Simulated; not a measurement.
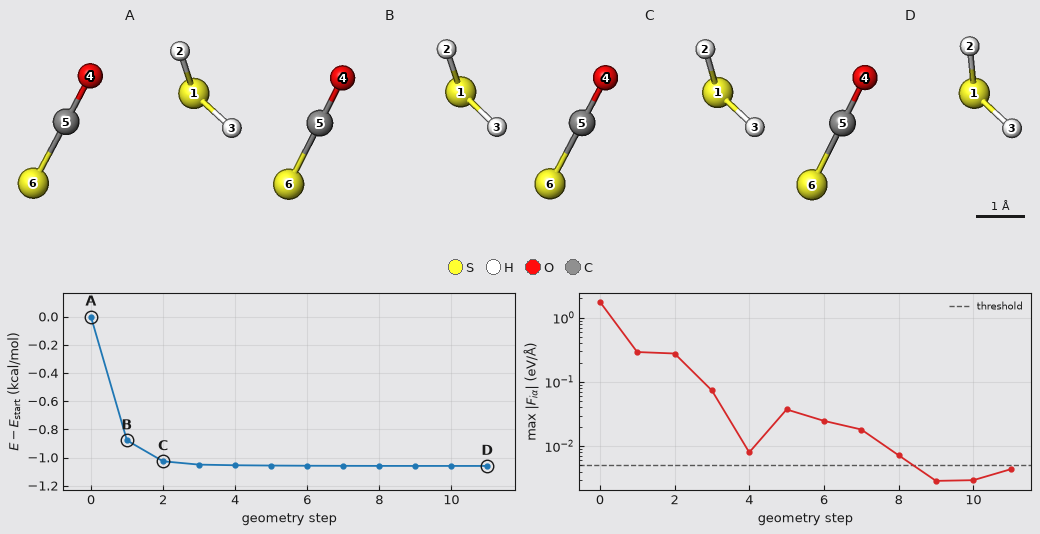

Frames of a relaxation of CH2OS2, marked on the history of the run. A ball-and-stick model, seen at a tilt.

These are results of an electronic-structure code, RKS PBE0-D4/def2-TZVP, not measurements. Settings: force threshold 0.005 eV/Å; at most 200 steps.

Q: Describe the path.

A: Over 11 geometry steps the energy falls by 1.06 kcal/mol. Largest force component: 1.8 eV/Å at the start, 0.0044 eV/Å at the end. The largest move after the best rigid fit is that of H2, 0.24 Å. Largest moves by element: H 0.24 Å, O 0.12 Å, C 0.09 Å, S 0.06 Å. Among the contacts that change: O4–C5 1.175 → 1.153 Å, S1–H2 1.361 → 1.341 Å, C5–S6 1.572 → 1.556 Å. From step 0 to 1: O4 moves most (0.20 Å), energy −0.88 kcal/mol. From step 1 to 2: O4 moves most (0.09 Å), energy −0.15 kcal/mol. From step 2 to 11: H2 moves most (0.11 Å), energy −0.03 kcal/mol.

```tsv
step	E − E(0), kcal/mol	largest force component, eV/Å
0	0.00	1.7798
1	-0.88	0.2926
2	-1.03	0.2776
3	-1.05	0.0737
4	-1.05	0.0080
5	-1.06	0.0373
6	-1.06	0.0248
7	-1.06	0.0182
8	-1.06	0.0072
9	-1.06	0.0029
10	-1.06	0.0029
11	-1.06	0.0044
```

Limits of the set-up: the start holds two separate molecules, 2.7 Å apart at their closest, whose relative position is a soft coordinate.

The PBE0-D4/def2-TZVP relaxation behind this (6 atoms in its input) took 17 s of wall time on 4 threads of Arm Neoverse V1. Command: `dft run in.yaml --threads 4 --pin off --events-out ev --progress --plain --max-ram 9574MiB`. The host was shared with other jobs. The program was a development build.
